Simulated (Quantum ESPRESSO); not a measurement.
**Bi on Zr(0001), fcc start, 2x2 cell: work function, bands and core levels**

Aim: how the adsorbate changes the work function, the valence spectrum and the core levels in Bi on Zr(0001), fcc start, 2x2 cell. Spin–orbit coupling is left out of the bands throughout.

Calculated with Quantum ESPRESSO 7.5; DFT, PBE, plane waves, ultrasoft GBRV pseudopotentials, scalar-relativistic.

## (1) The structure

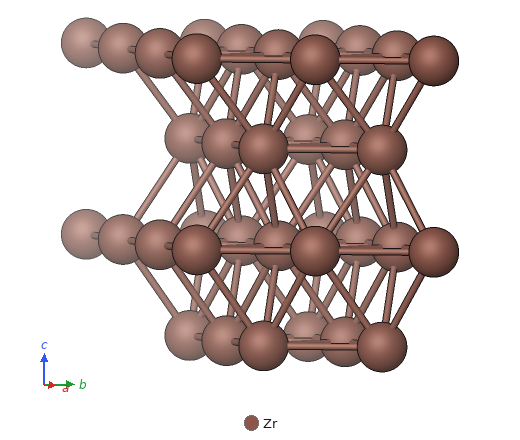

Start, viewed from the side, with the c axis up; zirconium brown. 3×2×1 cells are drawn. Some periodic images of atoms are drawn too.

The cell holds 4 atoms: 4 Zr. Its edges and angles: a = 3.230 Å, b = 3.230 Å, c = 22.755 Å, α = 90.0°, β = 90.0°, γ = 60.0°. It derives from Zr. Vacuum lies along c.

Structure file:

```cif
data_structure
_symmetry_space_group_name_H-M 'P 1'
_symmetry_Int_Tables_number 1
_cell_length_a 3.2300
_cell_length_b 3.2300
_cell_length_c 22.7550
_cell_angle_alpha 90.000
_cell_angle_beta 90.000
_cell_angle_gamma 60.000
_cell_volume 205.59
loop_
_atom_site_label
_atom_site_type_symbol
_atom_site_fract_x
_atom_site_fract_y
_atom_site_fract_z
_atom_site_occupancy
Zr1 Zr 0.00000 0.00000 0.66751 1
Zr2 Zr 0.66667 0.66667 0.56064 1
Zr3 Zr 0.00000 0.00000 0.44320 1
Zr4 Zr 0.66667 0.66667 0.32960 1
```

## (2) Projected DOS and spectra

projwfc.x splits the states by atom and shell, which the spectra need, since each shell has its own cross section.

projwfc.in

```
&projwfc
  prefix = 'pes'
  outdir = './tmp'
  filpdos = 'pes'
  ngauss = 0
  degauss = 0.00735
  DeltaE = 0.05
  Emin = -25.75
  Emax = 16.25
/
```

Started as:

```sh
$ OMP_NUM_THREADS=1 mpirun -n 4 projwfc.x -in projwfc.in > projwfc.out
```

Output:

```text
Program PROJWFC v.7.5 starts

     This program is part of the open-source Quantum ESPRESSO suite
     for quantum simulation of materials; please cite
         "P. Giannozzi et al., J. Phys.:Condens. Matter 21 395502 (2009);
         "P. Giannozzi et al., J. Phys.:Condens. Matter 29 465901 (2017);
         "P. Giannozzi et al., J. Chem. Phys. 152 154105 (2020);
          URL
     in publications or presentations arising from this work. More details at

     Parallel version (MPI & OpenMP), running on       4 processor cores
     Number of MPI processes:                 4
     Threads/MPI process:                     1

     MPI processes distributed on     1 nodes
     R & G space division:  proc/nbgrp/npool/nimage =       4
     52304 MiB available memory on the printing compute node when the environment starts

     ./tmp/pes.save/

     IMPORTANT: XC functional enforced from input :
     Exchange-correlation= PBE
                           (   1   4   3   4   0   0   0)
     Any further DFT definition will be discarded
     Please, verify this is what you really want

     Parallelization info
     --------------------
     sticks:   dense  smooth     PW     G-vecs:    dense   smooth      PW
     Min         127     105     34                16579    11895    2271
     Max         128     106     35                16604    11914    2277
     Sum         511     421    139                66367    47609    9093

     Using Slab Decomposition

     Check: negative core charge=   -0.000001

     negative rho (up, down):  2.405E-01 0.000E+00

     Adding external electric field

     Computed dipole along edir(3) :
        Dipole                0.0021 Ry au,          0.0053 Debye
        Dipole field          0.0000 Ry au,

        Potential amp.       -0.0016 Ry
        Total length         41.2807 bohr

     Gaussian broadening (read from input): ngauss,degauss=   0    0.007350

     Calling projwave ....
     Subspace diagonalization in iterative solution of the eigenvalue problem:
     one sub-group per band group will be used
     scalapack distributed-memory algorithm (size of sub-group:  2*  2 procs)

     linear algebra parallelized on   4 procs

  Problem Sizes
  natomwfc =           52
  nx       =           26
  nbnd     =           36
  nkstot   =          164
  npwx     =         1573
  nkb      =           72

     Atomic states used for projection
     (read from pseudopotential files):

     state #   1: atom   1 (Zr ), wfc  1 (l=0 m= 1)
     state #   2: atom   1 (Zr ), wfc  2 (l=1 m= 1)
     state #   3: atom   1 (Zr ), wfc  2 (l=1 m= 2)
     state #   4: atom   1 (Zr ), wfc  2 (l=1 m= 3)
     state #   5: atom   1 (Zr ), wfc  3 (l=2 m= 1)
     state #   6: atom   1 (Zr ), wfc  3 (l=2 m= 2)
     state #   7: atom   1 (Zr ), wfc  3 (l=2 m= 3)
     state #   8: atom   1 (Zr ), wfc  3 (l=2 m= 4)
     state #   9: atom   1 (Zr ), wfc  3 (l=2 m= 5)
     state #  10: atom   1 (Zr ), wfc  4 (l=0 m= 1)
     state #  11: atom   1 (Zr ), wfc  5 (l=1 m= 1)
     state #  12: atom   1 (Zr ), wfc  5 (l=1 m= 2)
     state #  13: atom   1 (Zr ), wfc  5 (l=1 m= 3)
     state #  14: atom   2 (Zr ), wfc  1 (l=0 m= 1)
     state #  15: atom   2 (Zr ), wfc  2 (l=1 m= 1)
     state #  16: atom   2 (Zr ), wfc  2 (l=1 m= 2)
[...]
state #  45: atom   4 (Zr ), wfc  3 (l=2 m= 2)
     state #  46: atom   4 (Zr ), wfc  3 (l=2 m= 3)
     state #  47: atom   4 (Zr ), wfc  3 (l=2 m= 4)
     state #  48: atom   4 (Zr ), wfc  3 (l=2 m= 5)
     state #  49: atom   4 (Zr ), wfc  4 (l=0 m= 1)
     state #  50: atom   4 (Zr ), wfc  5 (l=1 m= 1)
     state #  51: atom   4 (Zr ), wfc  5 (l=1 m= 2)
     state #  52: atom   4 (Zr ), wfc  5 (l=1 m= 3)

 k =   0.0000000000  0.0000000000  0.0000000000
==== e(   1) =   -44.79902 eV ====
     psi = 0.889*[#  40]+0.064*[#  37]+0.014*[#  36]+0.009*[#  27]+0.008*[#  49]
          +0.007*[#  44]+0.003*[#  23]+0.002*[#  24]+0.002*[#  31]
    |psi|^2 = 1.000
==== e(   2) =   -44.72242 eV ====
     psi = 0.861*[#   1]+0.071*[#  24]+0.024*[#  14]+0.019*[#  23]+0.008*[#  10]
          +0.006*[#   5]+0.004*[#  37]+0.003*[#  36]+0.002*[#  18]+0.001*[#  27]

    |psi|^2 = 1.000
==== e(   3) =   -44.46232 eV ====
     psi = 0.784*[#  27]+0.066*[#  14]+0.051*[#  24]+0.040*[#  50]+0.013*[#  49]
          +0.009*[#  40]+0.007*[#  23]+0.007*[#  37]+0.006*[#  31]+0.005*[#  10]
          +0.005*[#  11]+0.003*[#  44]+0.002*[#   1]+0.002*[#  36]
    |psi|^2 = 1.000
==== e(   4) =   -44.36016 eV ====
     psi = 0.772*[#  14]+0.076*[#  27]+0.044*[#  11]+0.039*[#  37]+0.024*[#   1]
          +0.011*[#  10]+0.011*[#  18]+0.006*[#  36]+0.005*[#  31]+0.005*[#   5]
          +0.003*[#  50]+0.002*[#  40]
    |psi|^2 = 1.000
==== e(   5) =   -23.08904 eV ====
     psi = 0.338*[#   2]+0.280*[#  41]+0.190*[#  15]+0.151*[#  28]+0.013*[#  24]
          +0.012*[#  37]+0.007*[#  11]+0.006*[#  50]
    |psi|^2 = 1.000
==== e(   6) =   -22.99878 eV ====
     psi = 0.484*[#  41]+0.347*[#   2]+0.075*[#  15]+0.059*[#  28]+0.007*[#  50]
          +0.006*[#  11]+0.006*[#  36]+0.005*[#  23]+0.004*[#  37]+0.003*[#  24]

    |psi|^2 = 1.000
==== e(   7) =   -22.51627 eV ====
     psi = 0.468*[#  28]+0.178*[#  41]+0.162*[#  15]+0.158*[#   2]+0.010*[#  23]
          +0.006*[#  49]+0.005*[#  36]+0.005*[#  24]+0.003*[#  37]+0.002*[#  10]

    |psi|^2 = 1.000
==== e(   8) =   -22.42238 eV ====
     psi = 0.940*[#  42]+0.039*[#  51]+0.013*[#  29]+0.008*[#  43]
    |psi|^2 = 1.000
==== e(   9) =   -22.42238 eV ====
     psi = 0.940*[#  43]+0.039*[#  52]+0.013*[#  30]+0.008*[#  42]
    |psi|^2 = 1.000
==== e(  10) =   -22.36063 eV ====
     psi = 0.787*[#   4]+0.142*[#   3]+0.032*[#  13]+0.027*[#  17]+0.006*[#  12]
          +0.005*[#  16]
    |psi|^2 = 1.000
==== e(  11) =   -22.36063 eV ====
     psi = 0.787*[#   3]+0.142*[#   4]+0.032*[#  12]+0.027*[#  16]+0.006*[#  13]
          +0.005*[#  17]
    |psi|^2 = 1.000
==== e(  12) =   -22.16814 eV ====
     psi = 0.528*[#  15]+0.279*[#  28]+0.129*[#   2]+0.031*[#  41]+0.012*[#  10]
          +0.006*[#  49]+0.005*[#  37]+0.003*[#  36]+0.002*[#  50]+0.002*[#  11]
          +0.002*[#  24]
    |psi|^2 = 1.000
==== e(  13) =   -22.12868 eV ====
     psi = 0.550*[#  29]+0.313*[#  30]+0.052*[#  16]+0.029*[#  17]+0.023*[#  38]
          +0.013*[#  39]+0.007*[#  42]+0.004*[#  43]+0.003*[#   3]+0.002*[#   4]
          +0.001*[#  25]
    |psi|^2 = 1.000
==== e(  14) =   -22.12868 eV ====
     psi = 0.550*[#  30]+0.313*[#  29]+0.052*[#  17]+0.029*[#  16]+0.023*[#  39]
          +0.013*[#  38]+0.007*[#  43]+0.004*[#  42]+0.003*[#   4]+0.002*[#   3]
          +0.001*[#  26]
    |psi|^2 = 1.000
==== e(  15) =   -22.03861 eV ====
[...]
+0.005*[#  36]+0.004*[#  30]+0.003*[#  37]+0.003*[#  10]
[...]
psi = 0.947*[#  42]+0.038*[#  51]+0.014*[#  29]
[...]
+0.006*[#  41]+0.003*[#  10]
[...]
psi = 0.929*[#   3]+0.037*[#  12]+0.033*[#  16]
[...]
+0.001*[#  24]
[...]
+0.002*[#  25]+0.002*[#  51]
[...]
+0.003*[#  12]
[...]
+0.005*[#  37]+0.003*[#   2]+0.002*[#  41]
[...]
+0.001*[#  33]
[...]
+0.002*[#  39]+0.002*[#  26]+0.001*[#  20]
[...]
+0.002*[#  13]+0.002*[#  41]
[...]
+0.003*[#  15]+0.002*[#  13]+0.001*[#  27]
[...]
+0.001*[#  13]+0.001*[#  23]
[...]
+0.001*[#  15]+0.001*[#  47]+0.001*[#  49]+0.001*[#  34]
[...]
+0.003*[#  15]+0.003*[#  44]+0.002*[#  23]
[...]
+0.001*[#  26]+0.001*[#  39]+0.001*[#  47]
[...]
+0.031*[#  35]+0.008*[#   6]+0.002*[#  12]+0.001*[#  25]
[...]
+0.002*[#  28]+0.001*[#  26]
[...]
+0.001*[#  51]
[...]
+0.001*[#  33]
[...]
+0.002*[#  51]+0.001*[#  12]
[...]
+0.002*[#   5]+0.002*[#  44]+0.002*[#  37]+0.002*[#  24]
[...]
+0.051*[#  48]+0.013*[#  22]+0.003*[#  35]
[...]
+0.003*[#  38]+0.002*[#  25]+0.001*[#  20]+0.001*[#  21]
[...]
k =   0.0000000000  0.1283000598  0.0000000000
[...]
+0.007*[#  36]+0.005*[#  44]+0.002*[#  31]
[...]
+0.003*[#  30]+0.003*[#  24]+0.002*[#  39]+0.001*[#  26]
[...]
psi = 0.947*[#  42]+0.036*[#  51]+0.016*[#  29]
[...]
psi = 0.926*[#   3]+0.038*[#  16]+0.034*[#  12]
[...]
+0.003*[#  50]+0.001*[#  10]+0.001*[#  26]+0.001*[#  31]
[...]
+0.001*[#  31]+0.001*[#  49]
[...]
+0.002*[#  25]+0.002*[#  51]
[...]
+0.001*[#   7]+0.001*[#  46]
[...]
+0.001*[#   1]+0.001*[#  40]
[...]
+0.003*[#  36]+0.002*[#  14]+0.002*[#  23]+0.001*[#  33]
[...]
k =   0.0000000000  0.1924500897  0.0000000000
[...]
+0.003*[#  24]+0.002*[#  23]+0.002*[#  10]+0.001*[#  44]
[...]
psi = 0.946*[#  42]+0.032*[#  51]+0.019*[#  29]+0.001*[#  48]
[...]
psi = 0.922*[#   3]+0.045*[#  16]+0.030*[#  12]+0.001*[#   9]
[...]
k =   0.0000000000  0.2566001197  0.0000000000
[...]
psi = 0.946*[#  42]+0.028*[#  51]+0.023*[#  29]+0.002*[#  48]
[...]
psi = 0.917*[#   3]+0.052*[#  16]+0.026*[#  12]+0.002*[#   9]
[...]
k =   0.0000000000  0.3207501496  0.0000000000
[...]
psi = 0.946*[#  42]+0.027*[#  29]+0.023*[#  51]+0.002*[#  48]
[...]
psi = 0.913*[#   3]+0.060*[#  16]+0.021*[#  12]+0.002*[#   9]
[...]
k =   0.0000000000  0.3849001795  0.0000000000
[...]
psi = 0.946*[#  42]+0.031*[#  29]+0.019*[#  51]+0.001*[#  48]
[...]
k =   0.0000000000  0.4490502094  0.0000000000
[...]
psi = 0.946*[#  42]+0.034*[#  29]+0.016*[#  51]
[...]
+0.002*[#  28]+0.002*[#  43]+0.001*[#  11]+0.001*[#  27]
[...]
+0.002*[#  44]+0.002*[#  14]+0.001*[#  33]+0.001*[#  43]
[...]
+0.001*[#  30]+0.001*[#  27]
[...]
+0.002*[#  51]+0.002*[#  12]
[...]
+0.004*[#  25]+0.003*[#   6]
[...]
k =   0.0000000000  0.5132002393  0.0000000
[... cut ...]
00
[...]
+0.002*[#  52]+0.002*[#  14]+0.002*[#  28]+0.001*[#  41]
[...]
+0.002*[#  29]
[...]
+0.002*[#  50]
[...]
+0.001*[#  40]+0.001*[#  14]+0.001*[#  46]
[...]
+0.001*[#  29]
[...]
+0.001*[#  40]+0.001*[#  28]
[...]
+0.002*[#  10]+0.002*[#  15]+0.001*[#  28]+0.001*[#  29]
[...]
+0.001*[#   8]+0.001*[#  22]+0.001*[#  52]
[...]
+0.001*[#  37]+0.001*[#  49]
[...]
+0.001*[#  36]+0.001*[#  23]+0.001*[#  24]+0.001*[#  39]
[...]
+0.001*[#  23]
[...]
k =  -0.5000000000  0.6094252842  0.0000000000
[...]
+0.003*[#  47]+0.002*[#  32]+0.001*[#  44]
[...]
+0.002*[#  40]+0.002*[#  19]
[...]
+0.002*[#  21]+0.002*[#  32]+0.001*[#  36]
[...]
+0.002*[#  17]+0.001*[#  36]+0.001*[#  44]
[...]
+0.002*[#  19]+0.001*[#  17]
[...]
+0.001*[#  18]+0.001*[#  22]+0.001*[#  32]+0.001*[#  35]
[...]
+0.001*[#  36]+0.001*[#  15]+0.001*[#  19]+0.001*[#  22]
[...]
+0.002*[#  25]+0.002*[#  38]+0.001*[#  50]
[...]
+0.001*[#  32]
[...]
|psi|^2 = 1.000
==== e(  12) =   -22.51942 eV ====
     psi = 0.340*[#  16]+0.178*[#   2]+0.163*[#  28]+0.125*[#   4]+0.041*[#  29]
[...]
+0.001*[#  21]+0.001*[#  31]+0.001*[#  50]
    |psi|^2 = 1.000
==== e(  13) =   -22.44280 eV ====
     psi = 0.476*[#  30]+0.128*[#  28]+0.122*[#  17]+0.072*[#  15]+0.067*[#  16]
[...]
+0.001*[#  37]
    |psi|^2 = 1.000
==== e(  14) =   -22.35096 eV ====
     psi = 0.346*[#  30]+0.253*[#  28]+0.159*[#  17]+0.116*[#  16]+0.027*[#  41]
[...]
+0.002*[#  26]+0.001*[#  29]+0.001*[#  50]+0.001*[#  52]
    |psi|^2 = 1.000
==== e(  15) =   -22.26456 eV ====
     psi = 0.578*[#  17]+0.179*[#  28]+0.071*[#   2]+0.063*[#  16]+0.022*[#  15]
[...]
+0.001*[#   3]+0.001*[#  10]
    |psi|^2 = 1.000
==== e(  16) =   -22.22337 eV ====
     psi = 0.654*[#  15]+0.107*[#  28]+0.061*[#  30]+0.046*[#   3]+0.033*[#   4]
[...]
+0.002*[#  43]+0.001*[#  11]+0.001*[#  38]
    |psi|^2 = 1.000
==== e(  17) =     2.18492 eV ====
     psi = 0.095*[#   6]+0.086*[#  25]+0.085*[#  19]+0.084*[#  38]+0.069*[#  32]
[...]
+0.001*[#  33]
    |psi|^2 = 0.999
==== e(  18) =     2.26771 eV ====
     psi = 0.250*[#  19]+0.155*[#  32]+0.068*[#   6]+0.048*[#   9]+0.039*[#  12]
[...]
+0.020*[#  23]+0.020*[#  10]+0.020*[#  48]+0.019*[#  31]+0.019*[#  51]
          +0.016*[#  20]+0.017*[#  22]+0.016*[#  36]+0.015*[#  33]+0.013*[#  21]
          +0.012*[#  47]+0.012*[#   7]+0.011*[#  35]+0.011*[#  24]+0.010*[#  49]
          +0.009*[#  34]+0.007*[#  37]+0.007*[#  11]+0.005*[#   5]+0.004*[#   1]
          +0.004*[#  14]+0.004*[#  46]+0.004*[#  50]+0.004*[#   3]+0.004*[#  44]
          +0.003*[#  13]+0.003*[#  26]+0.003*[#  27]+0.003*[#  16]+0.002*[#  39]
          +0.002*[#  40]+0.002*[#  29]+0.001*[#  42]+0.001*[#  52]+0.001*[#   2]
          +0.001*[#  15]
    |psi|^2 = 0.999
==== e(  19) =     2.44217 eV ====
     psi = 0.210*[#  32]+0.140*[#  45]+0.097*[#  19]+0.074*[#   6]+0.055*[#  51]
          +0.038*[#  38]+0.030*[#  47]+0.028*[#  20]+0.024*[#  49]+0.022*[#   9]
          +0.022*[#  12]+0.021*[#  33]+0.021*[#  25]+0.021
```

Wall time 4.7 s (4 MPI ranks of Arm Neoverse V1, shared host); 20 s of CPU time.

Numbers from this step:

```yaml
zero_of_energy: Fermi level
share_of_occupied_states_in_no_projected_shell: 0.001 of the occupied states in the window
dos_at_the_fermi_level: 7.38 states/eV/cell
```

The spectra weight each projected shell by its atomic cross section (Dirac–Hartree–Slater) and angular factor, for linear light with the analyser at 54.7° from the polarisation. Broadening, on top of any smearing of the DOS itself: a Gaussian of 0.1 eV and a Lorentzian of 0.1 eV plus 0 times the binding energy (full widths), Fermi edge at 20 K. Each atom is damped by exp[−depth/(λ cos θ)], θ = 75° from the normal, λ from the universal curve. Curves are cut 10 eV under the photon energy, above any shell that the free atom's threshold puts out of reach, or at the lower edge of the window: 11.2 eV at 21.2 eV, 29.2 eV at 60 eV, 29.2 eV at 1486.7 eV, 29.2 eV at 8047.8 eV and 29.2 eV at 9251.7 eV. Dipole terms alone, which is rough above 3 keV; no background, satellites or final-state effects.

How the area divides among the shells (%):

| shell | 21.2 eV | 60 eV | 1486.7 eV | 8047.8 eV | 9251.7 eV |
| --- | --- | --- | --- | --- | --- |
| Zr 5s | 0.1 | 0.9 | 0.7 | 1.7 | 1.9 |
| Zr 4p | 0.0 | 82.6 | 88.3 | 95.7 | 95.8 |
| Zr 4d | 99.4 | 16.0 | 10.5 | 2.1 | 1.8 |

At the Fermi level the DOS is 7.38 states/eV a cell, and on the broadened curves Zr 4d holds 78 % of the total there.

[end of part 1 of 5]

[Logs are printed without paths, hosts, clocks, repeated set-up lines and the standing remarks that a program may print on its own settings, such as how far it seeks lower states.]

[Hosts, paths, dates, database ids (printed as entryN), source tags and the programs' standing remarks are cut or masked in the printed files.]

[Maps of the electrostatic potential energy from the unnamed code leave out the sawtooth potential of an applied field or a dipole correction, so their vacuum need not be flat; work functions include it.]
